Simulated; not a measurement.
## Forces and charges in wurtzite SiC, size series (2400 atoms)

Aim: energy, forces, charges and density of states of wurtzite SiC, size series (2400 atoms) at a fixed geometry.

Method: Kohn-Sham DFT, PBE, PAW (set soft_2), localised support functions (medium).

### Step 1. Set-up

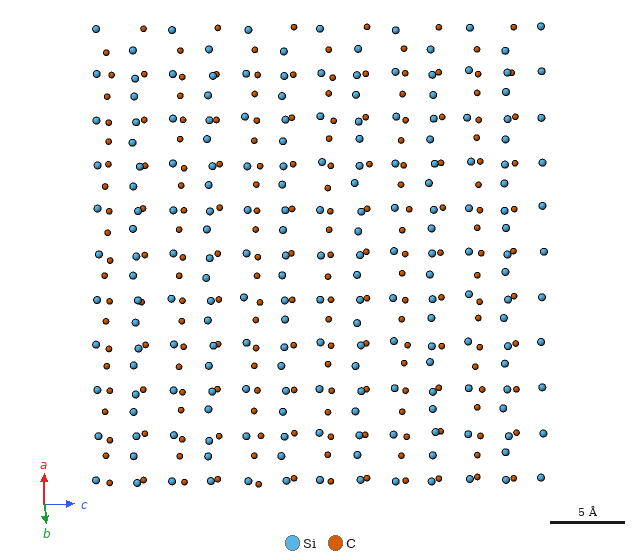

The starting structure, seen in part (silicon blue, carbon orange). Drawn is a slice 4 Å thick, seen along the normal of the ac plane.

The cell holds 2400 atoms: 1200 Si and 1200 C. Its edges and angles: a = 30.760 Å, b = 30.760 Å, c = 30.288 Å, α = 90.0°, β = 90.0°, γ = 120.0°. It derives from SiC (wurtzite), repeated 10×10×6. Wurtzite SiC (a = 3.076 Å, c = 5.048 Å), 10 x 10 x 6 conventional cells; every coordinate displaced by a Gaussian of 0.08 Å.

What the set-up can't give: Only the Γ point is sampled, in a cell whose shortest periodic width is 27 Å.

### Step 2. Support functions medium

The electrons are solved once, with the atoms held.

File input.yaml:

```yaml
crystal:
  lattice:
    - [30.76, 0.0, 0.0]
    - [-15.38, 26.63894, 0.0]
    - [0.0, 0.0, 30.288]
  atoms:
    - { symbol: Si, position: [0.0036, 0.00126, 0.00068] }
    - { symbol: C, position: [0.03149, 0.06845, 0.02163] }
    - { symbol: Si, position: [0.03277, 0.06832, 0.08467] }
    - { symbol: C, position: [0.002, 0.00274, 0.10252] }
    - { symbol: Si, position: [0.0004, 0.00173, 0.16411] }
    - { symbol: C, position: [0.0366, 0.06876, 0.18676] }
    - { symbol: Si, position: [0.03848, 0.07437, 0.25051] }
    - { symbol: C, position: [0.00067, 0.00143, 0.27142] }
    - { symbol: Si, position: [0.00537, 0.00135, 0.33677] }
    - { symbol: C, position: [0.03711, 0.0631, 0.35487] }
    - { symbol: Si, position: [0.03309, 0.06417, 0.41779] }
    - { symbol: C, position: [0.00037, 0.99922, 0.43939] }
    - { symbol: Si, position: [0.00098, 0.00461, 0.50211] }
    - { symbol: C, position: [0.03025, 0.06714, 0.51934] }
    - { symbol: Si, position: [0.02874, 0.06481, 0.58661] }
    - { symbol: C, position: [0.00226, 0.00425, 0.6071] }
    - { symbol: Si, position: [0.9982, 0.00457, 0.66669] }
    - { symbol: C, position: [0.02289, 0.06038, 0.68744] }
    - { symbol: Si, position: [0.03162, 0.06626, 0.75586] }
    - { symbol: C, position: [0.99841, 0.00062, 0.76905] }
    - { symbol: Si, position: [0.00429, 0.00531, 0.83127] }
    - { symbol: C, position: [0.03088, 0.05881, 0.85778] }
    - { symbol: Si, position: [0.02962, 0.06624, 0.91251] }
    - { symbol: C, position: [0.99675, 0.00161, 0.93986] }
    - { symbol: Si, position: [0.00044, 0.1013, 0.9964] }
    - { symbol: C, position: [0.03868, 0.16385, 0.02034] }
    - { symbol: Si, position: [0.0267, 0.16305, 0.08641] }
    - { symbol: C, position: [0.00107, 0.10464, 0.10738] }
    - { symbol: Si, position: [0.99313, 0.09685, 0.16705] }
    - { symbol: C, position: [0.0364, 0.17107, 0.1917] }
    - { symbol: Si, position: [0.03821, 0.17341, 0.25497] }
    - { symbol: C, position: [0.00469, 0.1018, 0.27216] }
    [... 2362 atom lines left out ...]
    - { symbol: Si, position: [0.93181, 0.96361, 0.75148] }
    - { symbol: C, position: [0.89805, 0.89467, 0.7706] }
    - { symbol: Si, position: [0.89936, 0.90251, 0.83193] }
    - { symbol: C, position: [0.93262, 0.9671, 0.84859] }
    - { symbol: Si, position: [0.93523, 0.96813, 0.91907] }
    - { symbol: C, position: [0.90052, 0.89747, 0.9383] }
kpoints:
  mp_grid: { grid: [1, 1, 1] }
hamiltonian:
  xc: pbe
scf:
  occupations: { method: fixed }
  eigensolver: { kind: { support_functions: { accuracy: medium } } }
  max_iter: 150
output:
  forces: true
  stress: true
  populations: true
  dos:
    method: { smearing: { sigma: 0.1 } }
    de: 0.1
    projected: { site_lists: { C: [C], Si: [Si] } }
  eigenvalues: true
  write_density: true
  write_potential: true
  volumetric_format: npy
```

The run is started by

```sh
$ dft run input.yaml --threads 32 --pin off --max-ram 92160MiB --backend cuda --events-out ev --progress --plain --runs-dir out --max-vram 78GiB
```

Numbers of over 12 decimals in the logs are rounded to 6 here.

Log:

```text
Warning: scf.eigensolver.kind.support_functions: disabling space-group detection — the functions' gradient is summed over unrotated k-points, so no spatial operation reduces the k-mesh or symmetrises the density; time reversal is kept, so that k and −k are solved as one point where they differ and the mesh holds both, and exact exchange and, on two spinor components, a DFT+U term hold to it where the run has them: [...]
settings of this run that can trade accuracy for cost: scf.eigensolver.kind.support_functions [...]
Engine: dft, aarch64-unknown-linux-gnu
Pseudopotentials: kind: paw
Pseudopotential: Si, paw, valence charge 4, recommended cutoff 420 eV (normal), Si.paw
Pseudopotential: C, paw, valence charge 4, recommended cutoff 420 eV (normal), C.paw
[... 5 lines on functional and potentials left out ...]
device memory: the entry about to start is reckoned to put 41.0 GiB on a device that reports 120.9 GiB free (of which the cap on the GPU budget leaves the run 78.0 GiB)
GPU FFT provider: cuFFT
GPU libraries: cuBLAS 13.8.1, cuFFT 12.4.0, cuSOLVER 12.3.2
GPU matrix products: emulated (plane waves: as basis.precision tells), large ones in fixed point in workspaces of 1.00 GiB
Crystal: 2400 atoms, lattice volume = 24818.405 Å³
Basis set: ecut = 420 eV, 485087 PW (Γ), exchange–correlation on 432×432×432 points (8 copies of the dense FFT grid, shifted against one another)
Bands: 5760, of which v1, the nominal top of the filled ones, is band 4800 counted from 1 (4799 counted from 0)
Symmetry: 1 space group operations
k-points: 1
[... 5 lines on functional and potentials left out ...]
Initial density: superposition of atomic densities (chi_scale 0.1, normalization cell, long waves kept (reshape's long-wave potential 0.09 eV rms))
Initial wavefunctions: pseudopotential atomic-orbital guess
GPU buffer pool allocated for 10077696 grid points (all kernels)
Functional: x = pbe(κ = 0.804, μ = 0.219515), c = pbe(β = 0.066725)
SCF iter   1: F=—  HF=-1065018.948921 eV  |F-HF|=—  |Δ(HF+E_count)|=         —  Δρ=1.44e-1  dr2=6.48e3  ethr=1.00e-1
preconditioner: auto → Resta (q_TF=auto, 2.329 Å⁻¹)  ε∞=15.7  [insulator: Δε(μ)=3.930 eV  Ē_g=12.041 eV  n_scr=5242 (ndim 8)  ℏωp=23.1 eV  f_vac=0.000  ε∞_Penn≈4.7]
SCF iter   2: F=—  HF=-1063999.291714 eV  |F-HF|=—  |Δ(HF+E_count)|=    1.02e3  Δρ=5.45e-2  dr2=4.14e2  ethr=6.75e-2
SCF iter   3: F=—  HF=-1063996.914259 eV  |F-HF|=—  |Δ(HF+E_count)|=    2.38e0  Δρ=1.40e-2  dr2=5.17e1  ethr=4.32e-3  κ⁻¹=1.0e0(r=1)
SCF iter   4: F=—  HF=-1063998.086690 eV  |F-HF|=—  |Δ(HF+E_count)|=    1.17e0  Δρ=5.46e-3  dr2=7.40e0  ethr=5.39e-4  κ⁻¹=7.3e-2(r=2)
SCF iter   5: F=—  HF=-1064000.182348 eV  |F-HF|=—  |Δ(HF+E_count)|=    2.10e0  Δρ=1.11e-3  dr2=3.62e-1  ethr=7.71e-5  κ⁻¹=1.1e-3(r=3)
SCF iter   6: F=—  HF=-1064000.815787 eV  |F-HF|=—  |Δ(HF+E_count)|=   6.33e-1  Δρ=3.98e-4  dr2=4.22e-2  ethr=3.77e-6  κ⁻¹=2.2e-4(r=4)
SCF iter   7: F=—  HF=-1064001.061464 eV  |F-HF|=—  |Δ(HF+E_count)|=   2.46e-1  Δρ=8.87e-5  dr2=3.35e-3  ethr=4.40e-7  κ⁻¹=9.3e-6(r=5)
SCF iter   8: F=—  HF=-1064001.191360 eV  |F-HF|=—  |Δ(HF+E_count)|=   1.30e-1  Δρ=2.93e-5  dr2=3.18e-4  ethr=3.49e-8  κ⁻¹=8.2e-7(r=6)
SCF iter   9: F=—  HF=-1064001.372461 eV  |F-HF|=—  |Δ(HF+E_count)|=   1.81e-1  Δρ=1.40e-5  dr2=5.38e-5  ethr=3.32e-9  κ⁻¹=1.4e-7(r=7)
SCF iter  10: F=—  HF=-1064001.434074 eV  |F-HF|=—  |Δ(HF+E_count)|=   6.16e-2  Δρ=6.76e-6  dr2=1.17e-5  ethr=5.60e-10  κ⁻¹=3.2e-7(r=7)
SCF iter  11: F=-1064001.478961 eV  HF=-1064001.478962 eV  |F-HF|=8.82e-7  |Δ(HF+E_count)|=   4.49e-2  Δρ=3.42e-6  dr2=3.27e-6  ethr=1.22e-10
SCF 1 converged in 11 iterations: F = -1064002.370693 eV  dr2 = 3.27e-6
  greatest PAW one-centre occupation: 0.701 electrons in one spin orbital (limit 2), on the C atom at site 237 (counted from 0), in its partial waves of l = 0
output.dos: on the support functions the solved levels are converged up to 3.205 eV from the Fermi level, so that the curves end at 2.606 eV, below the run's highest bands: a larger scf.n_extra_bands or scf.max_iter (beside forces or a stress its default or more) can extend them
SCF converged after 11 iterations
Stability not checked: this state was not tested for a lower state beside it, because the mixer in use, unlike msr1, does not test its closes by its own steps (another_mixer; see scf.mixing.algorithm and scf.lower_state_search)
Free energy (F): -1064002.370693 eV
Harris-Foulkes:  -1064002.370694 eV  (|F-HF|=8.82e-7)
Internal energy: -1064002.370693 eV  (E = F + TS)
E sigma→0 (E₀):  -1064002.370693 eV
Fermi energy:    10.505596 eV
--- Per-component energies (eV) ---
  E_band       = 34213.806584
  E_kinetic    = 163597.242369
  E_local      = -130118.330942  (includes V_loc(G=0)·N_el)
  E_nonlocal   = 62811.258029
  E_softening  = 0.499485  (part of E_nonlocal)
  E_grid_corr  = -0.105692  (part of E_nonlocal)
  E_hartree    = 40264.780178
  E_xc         = -126812.962519
  E_vxc        = -131492.847594  (∫ρ·V_xc dr)
  E_paw        = -734567.919626  (= ΣΔE_a)
  E_vpaw       = -11112.774262  (= ΣTr[D̂ρ^β])
  E_aug_tail   = 0.016492  (compensation charges beyond the density's cutoff)
  E_ewald      = -339175.562941
  E_smearing   = -0.000000  (= −TS)
  E_closure    = -0.000000  (closes the sum)
  E_support_correction = -0.891732  (second-order, or where that is not computed along the SCF)
  E_support_correction_error = 9.0e-3  (of E_support_correction; not in F)
  Σ components = -1064002.370693   (vs F -1064002.370693, Δ=0.00e0)
--- Forces (eV/Å), atoms counted from 1 ---
[... 2400 lines of forces left out ...]
  max |Σ_I F_I| component: 2.08e-1 eV/Å
--- Stress (GPa, compression-positive) ---
        8.545436      -0.034511      -0.251308
       -0.034511       9.726046       0.155869
       -0.251308       0.155870       9.689173
  P = ⅓ Tr σ = 9.3202 GPa (93.202 kbar)
--- Band table (eV) ---
[... left out ...]
--- Löwdin populations: 2400 sites ---
  site symbol       q [e]
[... 2400 lines, one an atom, left out ...]
  spilling = 0.010465 (of n_electrons = 9600.000000)
```

It took 98 s on 1 × NVIDIA GB200 with 32 threads of Arm Neoverse V2, shared host; peak memory 13 GiB.

That memory is the host's; the program planned up to 41 GiB on the GPU. Forces of this run were stored rounded, and per-atom blocks of the log weren't kept.

The program notes that the band table was not solved further than the SCF left it and it switched symmetry off.

Numbers from this run:

```yaml
free_energy: -1064002.3707 eV
free_energy_per_atom: -443.3343 eV/atom
scf_cycles: 11
pressure: 9.32 GPa
r_m_s_force_component: 2.571 eV/Å
longest_force: 22.71 eV/Å
fermi_energy: 10.51 eV
spacing_of_highest_filled_and_lowest_empty_level: 0.9238 eV
spilling_of_the_projection: 0.01047
```

Length of the force by element:

```csv
element,coordination,atoms,mean length of the force (eV/Å),spread,least,most
C,all,1200,3.79,2.26,0.393,20.7
Si,all,1200,3.91,2.21,0.304,22.7
```

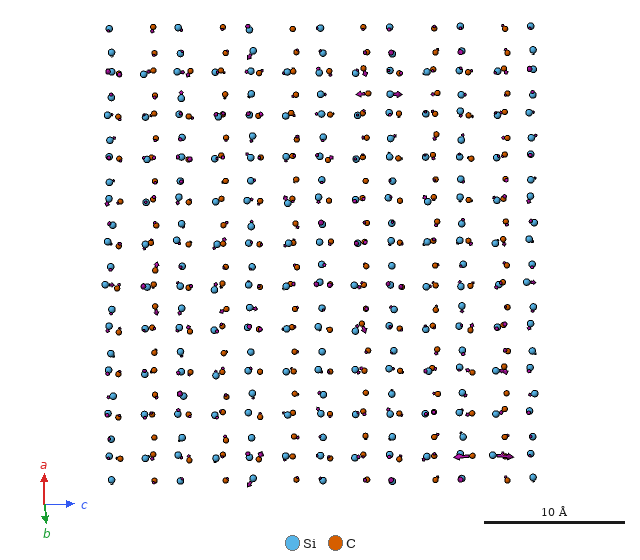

Forces as arrows; the longest in the cell is 22.7 eV/Å. Drawn is a slice 4 Å thick, seen along the normal of the ac plane.

Löwdin charges by element (they lack the spilled electrons, 0.042 e an atom on average):

```csv
element,coordination,atoms,mean charge (e),spread,least,most
C,all,1200,-0.993,0.0354,-1.16,-0.890
Si,all,1200,1.08,0.043,0.921,1.20
```

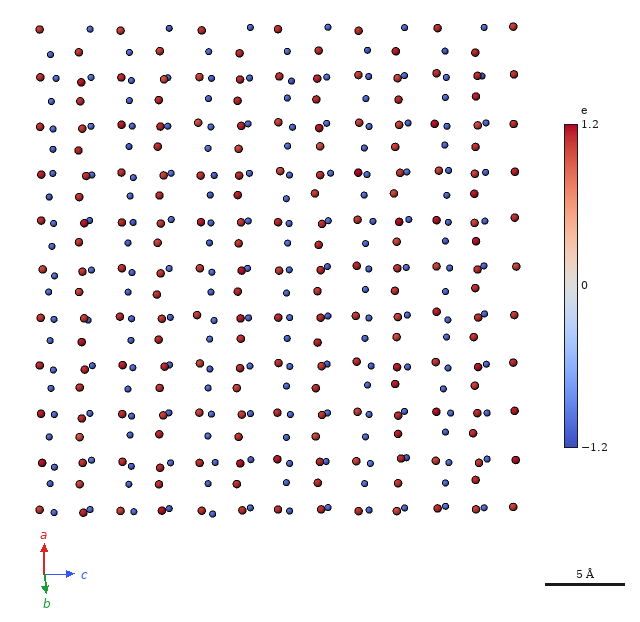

Atoms coloured by Löwdin charge. Drawn is a slice 4 Å thick, seen along the normal of the ac plane.

Density of states as counts of states in windows of 1 eV (from the Fermi level), total and some projections:

```csv
from (eV),to (eV),total,C p,Si p,Si s,C s
-10,-9,248.0,122.9,45.2,65.6,13.3
-9,-8,714.8,353.2,120.2,189.1,48.8
-8,-7,607.5,300.7,131.0,109.2,62.9
-7,-6,720.7,378.7,200.3,75.1,61.4
-6,-5,802.9,455.9,230.5,58.1,51.3
-5,-4,996.6,612.0,286.1,46.9,39.8
-4,-3,1186.0,787.7,314.9,36.9,31.6
-3,-2,1126.5,804.5,261.1,21.9,20.1
-2,-1,647.6,497.6,116.2,8.8,9.5
-1,0,148.1,122.5,17.8,1.4,1.8
0,1,3.5,1.7,1.2,0.1,0.1
```

With fixed occupations the program's Fermi level is the highest filled level.

Between -17 and -10 eV lie 2399 more states.

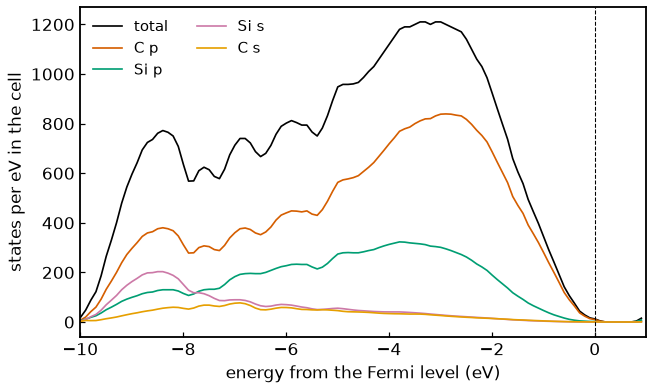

Total and projected density of states, with the broadening of the input.

Not all projections were asked for or kept, so they needn't add up to the total.

The levels nearest the highest filled one (over half full), pooled over k-points and spins:

```csv
level less the highest filled one (eV),occupation
-0.367,2
-0.343,2
-0.249,2
-0.241,2
-0.143,2
0,2
0.924,0
1.01,0
1.08,0
1.18,0
1.20,0
1.23,0
```

Mean Löwdin charges: C -0.99, Si +1.08 e (they miss 1.0 % of the electrons, so they add up to more than the cell's charge).

### Step 3. Local order

These statistics describe the geometry on which the runs were made.

Density 3.22 g/cm³, 10.34 Å³ an atom.

Pair distribution functions g(r), in bins of 0.2 Å:

```csv
r (Å),total,C-C,C-Si,Si-Si
1.50,0.03,0.00,0.06,0.00
1.70,1.08,0.00,2.15,0.00
1.90,2.88,0.00,5.75,0.00
2.10,0.64,0.00,1.28,0.00
2.30,0.01,0.00,0.02,0.00
2.50,0.00,0.00,0.00,0.00
2.70,0.03,0.08,0.00,0.06
2.90,1.32,2.52,0.07,2.62
3.10,3.42,6.38,0.49,6.30
3.30,0.94,1.43,0.46,1.41
3.50,1.27,0.02,2.52,0.02
3.70,1.37,0.00,2.74,0.00
3.90,0.12,0.00,0.24,0.00
4.10,0.16,0.22,0.09,0.23
4.30,1.32,1.50,1.15,1.48
4.50,1.19,0.85,1.52,0.85
4.70,1.06,0.04,2.06,0.05
4.90,0.59,0.23,0.97,0.22
5.10,0.53,1.04,0.04,1.00
5.30,1.62,3.19,0.03,3.26
5.50,1.01,1.35,0.68,1.34
5.70,0.96,0.48,1.43,0.51
5.90,1.29,1.93,0.70,1.86
6.10,1.12,1.33,0.91,1.35
6.30,1.11,0.42,1.81,0.43
6.50,1.10,0.03,2.16,0.03
6.70,0.63,0.48,0.77,0.48
6.90,1.10,1.29,0.92,1.28
```

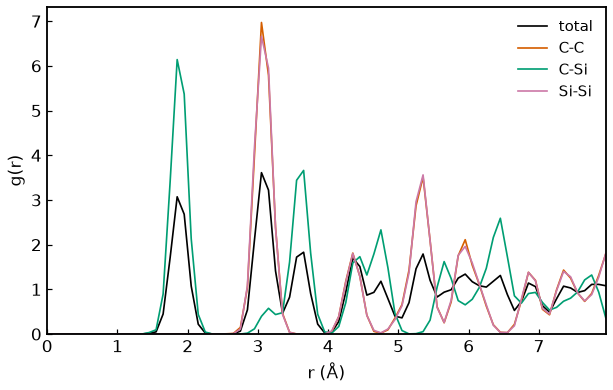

Pair distribution functions.

Bonds by pair of elements; cutoffs follow the first minimum of g(r), held within bounds set by covalent radii, and pairs that aren't listed don't count as bonded (cutoffs were set anew for this text, so counts can differ from the run's own analysis):

```csv
pair A-B,cutoff (Å),bonds,mean length (Å),spread (Å),shortest (Å),B about A,A about B
C-Si,2.28,4800,1.89,0.113,1.44,4,4
```

How many atoms have how many bonded neighbours:

```csv
element,mean,4
C,4,1200
Si,4,1200
```

Bond angles (no mean is given where the spread exceeds 20°):

```csv
angle,count,mean (°),spread (°)
C-Si-C,7200,109,5.2
Si-C-Si,7200,109,5.2
```

Rings of the network by King's shortest-path rule, up to 12 atoms, one path for each pair of neighbours; H, halogens, alkali and alkaline-earth atoms are left out, and the last column divides by all other atoms, bonded or not:

```csv
ring size (atoms),rings,per network atom
6,4657,1.94
```

First main peaks of g(r), for some of the pairs, lie near 3.08 Å (C-C), 1.88 Å (C-Si) and 3.08 Å (Si-Si). Counting bonds as in the table, all C atoms have 4 and all Si atoms have 4 bonded neighbours. The C-Si-C angle averages 109° with a spread of 5°. All rings counted have 6 atoms.

The surroundings of Si239, which bears the longest force, nearest first, numbered as they follow in the input and with coordinates relative to it.

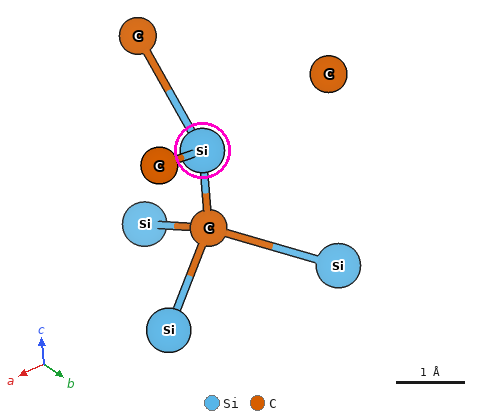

The atoms of the table, within 3.0 Å (arrows a, b, c point along x, y, z); some may hide others; the central atom is ringed.

```csv
atom,x,y,z,distance (Å),bonds,Löwdin charge (e),Fx,Fy,Fz (eV/Å)
Si239,0.00,0.00,0.00,0.00,4,1.17,-2.26,-0.28,22.60
C238,-0.04,-0.07,-1.44,1.44,4,-1.16,-1.66,-0.88,-20.66
C264,1.38,0.87,0.81,1.82,4,-1.00,1.11,-1.05,2.55
C240,-0.25,-1.81,1.02,2.09,4,-0.93,2.92,0.19,-2.11
C24,-1.75,0.88,1.00,2.20,4,-0.97,3.14,0.52,-1.64
Si261,1.39,0.77,-2.18,2.70,4,1.07,2.68,-0.35,-1.31
Si237,-0.04,-1.73,-2.20,2.80,4,1.12,-1.36,-2.53,0.20
Si21,-1.58,0.98,-2.29,2.95,4,1.13,-2.06,-7.92,-1.09
```

The column of bonds counts only the pairs C-Si within 2.28 Å; other neighbours, such as metal atoms beside each other in a compound, aren't counted, and periodic images can show an atom twice.

### Step 4. Truncated density matrix

Cutting the density matrix at a range is meant to remove the step that grows fastest with size; it needs a cell with a gap.

This step: Kohn-Sham DFT, PBE, PAW (set soft_2), localised support functions (medium), truncated density matrix.

input.yaml, the sections that differ from step 2:

```yaml
scf:
  occupations: { method: fixed }
  eigensolver:
    kind:
      support_functions: { accuracy: medium, density_matrix: { truncated: {} } }
  max_iter: 150
output:
  forces: true
# crystal, kpoints, hamiltonian: as in step 2
```

Log:

```text
[...]
GPU FFT provider: cuFFT
GPU libraries: cuBLAS 13.8.1, cuFFT 12.4.0, cuSOLVER 12.3.2
[...]
Crystal: 2400 atoms, lattice volume = 24818.405 Å³
Basis set: ecut = 420 eV, 485087 PW (Γ), exchange–correlation on 432×432×432 points (8 copies of the dense FFT grid, shifted against one another)
Bands: 4932, of which v1, the nominal top of the filled ones, is band 4800 counted from 1 (4799 counted from 0)
Symmetry: 1 space group operations
k-points: 1
[...]
GPU buffer pool allocated for 10077696 grid points (all kernels)
[...]
SCF iter   1: F=—  HF=-1065023.076694 eV  |F-HF|=—  |Δ(HF+E_count)|=         —  Δρ=1.44e-1  dr2=6.48e3  ethr=1.00e-1
[...]
SCF iter  10: F=—  HF=-1064001.658397 eV  |F-HF|=—  |Δ(HF+E_count)|=   5.96e-2  Δρ=6.72e-6  dr2=1.28e-5  ethr=7.31e-10  κ⁻¹=2.3e-7(r=7)
SCF iter  11: F=-1064001.658298 eV  HF=-1064001.658300 eV  |F-HF|=2.00e-6  |Δ(HF+E_count)|=   9.72e-5  Δρ=2.17e-6  dr2=2.77e-6  ethr=1.33e-10
WARN: states of the grid below an occupied one that the support functions miss were sought only among those that the levels near the highest filled one couple to: one that couples little to each, as a local one in a large cell, is not found (with such a state the run ended in a higher one, [...]
SCF 1 converged in 11 iterations: F = -1064002.370089 eV  dr2 = 2.77e-6
[...]
SCF converged after 11 iterations
[...]
Free energy (F): -1064002.370089 eV
[...]
Internal energy: -1064002.370089 eV  (E = F + TS)
E sigma→0 (E₀):  -1064002.370089 eV
Fermi energy:    10.505806 eV
[...]
Σ components = -1064002.370089   (vs F -1064002.370089, Δ=0.00e0)
--- Forces (eV/Å), atoms counted from 1 ---
[... 2400 lines of forces left out ...]
  max |Σ_I F_I| component: 1.38e-1 eV/Å
```

The job ended after 43 s (1 × NVIDIA GB200 with 32 threads; peak memory 5.3 GiB).

That memory is the host's; the program planned up to 53.9 GiB on the GPU.

The program notes that the search for missed states was only partial.

Forces differ from the reference by 0.25 meV/Å r.m.s., 0.0096 % of their size.

(Part 1 of 2 ends here.)

[Logs are printed without paths, hosts, clocks, repeated set-up lines and the standing remarks that a program may print on its own settings, such as how far it seeks lower states.]

[Hosts, paths, dates, database ids (printed as entryN), source tags and the programs' standing remarks are cut or masked in the printed files.]
